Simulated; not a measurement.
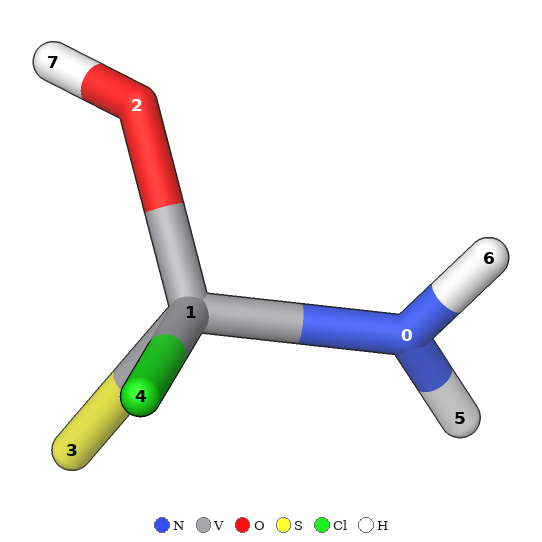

Starting geometry of the run. Atoms are numbered from 0, in the order of the input.

Input:

```yaml
crystal:
  periodic: [false, false, false]
  atoms:
    - {symbol: N, position_ang: [-0.876208, 1.005856, 0.316994]}
    - {symbol: V, position_ang: [0.369872, -0.130211, -0.316341]}
    - {symbol: O, position_ang: [0.650948, -1.400422, 0.849904]}
    - {symbol: S, position_ang: [-0.327381, -0.826427, -2.047427]}
    - {symbol: Cl, position_ang: [2.223504, 0.942617, -0.636500]}
    - {symbol: H, position_ang: [-1.683527, 1.366698, -0.166259]}
    - {symbol: H, position_ang: [-0.822831, 1.324152, 1.276862]}
    - {symbol: H, position_ang: [0.557823, -2.339364, 0.666867]}
basis:
  gaussian: {orbitals: "6-31G*"}
hamiltonian: {xc: {name: PBE}, dispersion: d4}
md: {timestep: 0.5 fs, n_steps: 30, ensemble: nvt_nose_hoover, temperature: 1500, initial_velocities: maxwell_boltzmann, seed: 6}
```

It was started with:

```sh
dft run in.yaml --threads 2 --pin off --events-out ev --progress --plain --max-ram 22528MiB --backend cpu
```

Result (its end):

```
mean field -52613.35330913 eV, -1933.5050714987 hartree, gradient 1.5e-5 eV, S^2 0.000000; 1 other end points of the search recorded, 0 dependent functions left out
the calculation of the forces begins
reference -52613.35338066 eV, -1933.5050741276 hartree; 37, 37 occupied and 73, 73 virtual orbitals, 1318 factors
md step    30: t =    15.00 fs  T =   570.3 K  F+E_penalty+E_count = -52613.57924024 eV  E_kin = 0.442309 eV  conserved = -52613.13998983 eV  (23 SCF iters, 3 dispersion substeps)
Total energy: -52613.57931177 eV, -1933.5133769426 hartree
Atom 0 at    -0.941401     0.992163     0.181457 Å, force    -1.171017    -0.151306     0.999811 eV/Å
Atom 1 at     0.489577    -0.152940    -0.326707 Å, force    -4.700598    -1.411770     0.716370 eV/Å
Atom 2 at     0.627841    -1.420851     0.992343 Å, force     0.190728     1.138654    -0.965770 eV/Å
Atom 3 at    -0.450003    -0.764836    -2.085009 Å, force     1.066944    -0.029101     0.910817 eV/Å
Atom 4 at     2.200387     0.942162    -0.603105 Å, force     2.089572     1.213903    -0.356497 eV/Å
Atom 5 at    -1.968358     0.923076    -0.067629 Å, force     1.443520    -0.255338    -0.617103 eV/Å
Atom 6 at    -1.063418     1.458294     1.117838 Å, force     1.155666    -0.379897    -0.495689 eV/Å
Atom 7 at     1.019436    -2.309609     0.894542 Å, force    -0.074815    -0.125144    -0.191939 eV/Å
Dipole moment:    -0.184644    -0.092745     0.453809 e Å
```

The calculation finished and met its thresholds.

Timing: the run behind this (8 atoms in its input) took 61 s (wall time) on 2 threads of AMD EPYC 7R13. The host was shared, so the time is rough. The program was a development build.
